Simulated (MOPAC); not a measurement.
# CH4OSi (SMILES CO[SiH]): PM3

Aim: the vertical ionisation energy of CH4OSi at PM3, from 2 runs. 

The results are computed with MOPAC 23.2.5.

9 further runs of the same task are left out: 9 set aside as unsound or not needed.

### Step 1. Starting point

CH4OSi: 7 atoms, total charge 0, spin state singlet. SMILES: `CO[SiH]`. The shape was relaxed beforehand at PM3. This is one conformer, not always the lowest.

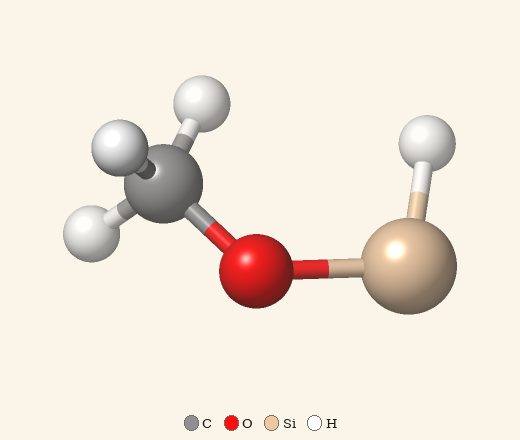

Viewed from a chosen angle; carbon grey, oxygen red, silicon light orange, hydrogen white.

### Step 2. Vibrational wavenumbers at PM3

File run.mop:

```
PM3 FORCE THERMO SINGLET THREADS=1 AUX(PRECISION=6)
frequencies of CH4OSi
CO[SiH]
C     -0.501719 +1     0.471306 +1    -0.321678 +1
O     -0.463635 +1    -0.446578 +1     0.720458 +1
Si     0.802731 +1    -1.369370 +1     1.202631 +1
H     -1.287386 +1     0.156813 +1    -1.017202 +1
H      0.455909 +1     0.543670 +1    -0.854866 +1
H     -0.762573 +1     1.447935 +1     0.100315 +1
H      1.946410 +1    -1.003673 +1     0.253256 +1
```

On the command line:

```bash
$ mopac run.mop
```

run.out:

```text
MOPAC v23.2.5
PM3 CALCULATION RESULTS
[...]
           Empirical Formula: C H4 O Si  =     7 atoms
      MOLECULAR POINT GROUP   :   Cs
[...]
 DIPOLE           X         Y         Z       TOTAL
 POINT-CHG.     1.274     0.032    -0.000     1.274
 HYBRID        -3.685     0.045    -0.000     3.685
 SUM           -2.411     0.077    -0.000     2.412
          GRADIENT NORM =   0.01838
[...]
          ZERO POINT ENERGY      29.953 KCAL/MOL
[...]
 FREQUENCY            47.28         C 1 -- H 4         +33.4% (999.0%)      1.1%
[...]
 FREQUENCY           306.16         C 1 -- O 2         +22.4% (195.3%)      0.8%
[...]
 FREQUENCY          1971.30         Si3 -- H 7         +99.7% (100.0%)     99.9%
[...]
 FREQUENCY          3026.83         C 1 -- H 5         +85.7% ( 95.6%)     99.5%
[...]
 FREQUENCY          3061.82         C 1 -- H 6         +48.4% ( 72.2%)     97.0%
[...]
 FREQUENCY          3116.05         C 1 -- H 4         +45.0% ( 65.3%)     98.3%
[...]
   TEMP. (K)   PARTITION FUNCTION   H.O.F.    ENTHALPY  HEAT CAPACITY ENTROPY
                                   KCAL/MOL   CAL/MOLE    CAL/K/MOL  CAL/K/MOL
 298.00  VIB.     0.7919D+01                  1141.0930     7.5954     7.9413
         ROT.     0.2157D+05                   888.2803     2.9808    22.8109
         INT.     0.1708D+06                  2029.3733    10.5762    30.7522
         TRA.     0.4507D+27                  1480.4672     4.9680    38.1994
         TOT.                      -28.362    3509.8404    15.5443    68.9516
 200.00  VIB.     0.4174D+01                   530.5748     4.9396     5.4921
         ROT.     0.1186D+05                   596.1613     2.9808    21.6222
[...]
           FORCE CONSTANT IN CARTESIAN COORDINATES (Millidynes/A)
    ATOM   CHEMICAL       X               Y               Z
   NUMBER   SYMBOL  FORCE CONSTANT  FORCE CONSTANT  FORCE CONSTANT
      1       C        8.989879        8.424881        8.244396
      2       O        8.301473        4.113969        0.775900
      3      Si        3.925059        4.620869        0.226031
      4       H        1.032774        1.750012        3.777993
      5       H        1.273127        4.537620        0.624067
      6       H        1.032920        1.749473        3.778387
      7       H        0.949489        1.636251        0.065514
[...]
 * JOB ENDED NORMALLY *
[...]
```

Run time: 0.06 s. Hardware: 1 thread of Arm Neoverse V1, shared host.

### Step 3. The doublet cation: a single-point energy at PM3

File mol.mop:

```
PM3 DOUBLET 1SCF DISP CHARGE=1 AUX(PRECISION=6) THREADS=1


C     -0.501719 +1     0.471306 +1    -0.321678 +1
O     -0.463635 +1    -0.446578 +1     0.720458 +1
Si     0.802731 +1    -1.369370 +1     1.202631 +1
H     -1.287386 +1     0.156813 +1    -1.017202 +1
H      0.455909 +1     0.543670 +1    -0.854866 +1
H     -0.762573 +1     1.447935 +1     0.100315 +1
H      1.946410 +1    -1.003673 +1     0.253256 +1
```

On the command line:

```bash
$ mopac mol.mop
```

mol.out:

```text
MOPAC v23.2.5
PM3 CALCULATION RESULTS
[...]
           Empirical Formula: C H4 O Si  =     7 atoms
      MOLECULAR POINT GROUP   :   Cs
[...]
     SCF FIELD WAS ACHIEVED
[...]
                              SUM =        152.22211 KCAL/MOL = FINAL HEAT OF FORMATION
          TOTAL ENERGY            =       -537.78352 EV
          ELECTRONIC ENERGY       =      -1344.85937 EV
          CORE-CORE REPULSION     =        807.07584 EV
          COSMO AREA              =        105.87 SQUARE ANGSTROMS
          COSMO VOLUME            =         93.13 CUBIC ANGSTROMS
          IONIZATION POTENTIAL    =         14.151819 EV
          ALPHA SOMO LUMO (EV)    =        -14.152 -6.673
          BETA  SOMO LUMO (EV)    =        -15.923 -7.708
          NO. OF ALPHA ELECTRONS  =          9
          NO. OF BETA  ELECTRONS  =          8
          MOLECULAR WEIGHT        =         60.1275         POINT GROUP:  Cs
[...]
                             CARTESIAN COORDINATES
   1    C       -0.501719000     0.471306000    -0.321678000
   2    O       -0.463635000    -0.446578000     0.720458000
   3   Si        0.802731000    -1.369370000     1.202631000
   4    H       -1.287386000     0.156813000    -1.017202000
   5    H        0.455909000     0.543670000    -0.854866000
   6    H       -0.762573000     1.447935000     0.100315000
   7    H        1.946410000    -1.003673000     0.253256000
           Empirical Formula: C H4 O Si  =     7 atoms
      MOLECULAR POINT GROUP   :   Cs
[...]
              NET ATOMIC CHARGES AND DIPOLE CONTRIBUTIONS
  ATOM NO.   TYPE          CHARGE      No. of ELECS.   s-Pop       p-Pop
    1          C           0.123726        3.8763     1.12744     2.74883
    2          O          -0.421878        6.4219     1.77468     4.64719
    3         Si           1.262796        2.7372     1.25596     1.48124
    4          H           0.056375        0.9436     0.94363
    5          H           0.019945        0.9801     0.98005
    6          H           0.056083        0.9439     0.94392
    7          H          -0.097047        1.0970     1.09705
 DIPOLE           X         Y         Z       TOTAL
 POINT-CHG.     3.337    -3.070     2.007     4.959
 HYBRID        -0.679     0.772    -0.578     1.180
 SUM            2.658    -2.298     1.429     3.793
[...]
                    (S**2)  =    0.766729
[...]
 * JOB ENDED NORMALLY *
[...]
```

Wall time 0.02 s (1 thread of Arm Neoverse V1, shared host).

### Step 4. What came out

At PM3:

| quantity | value |
| --- | --- |
| run 2, PM3: heat of formation | -28.4 kcal/mol |
| run 2, PM3: lowest harmonic wavenumber | 47 cm⁻¹ |
| run 2, PM3: highest harmonic wavenumber | 3116 cm⁻¹ |
| run 2, PM3: zero-point energy | 125.3 kJ/mol |
| doublet cation: total energy | -19.76318 Eh |
| doublet cation: HOMO energy (over α and β) | -14.15 eV |
| doublet cation: LUMO energy (over α and β) | -7.71 eV |
| doublet cation: heat of formation | 152.2 kcal/mol |
| doublet cation: ⟨S²⟩ | 0.767 |
| vertical ionisation energy (to the doublet cation) | 7.831 eV |

What this shows: The vertical ionisation energy comes to 7.83 eV (756 kJ/mol). All 15 modes (run 2, PM3) are real, so the shape is a minimum at this level.
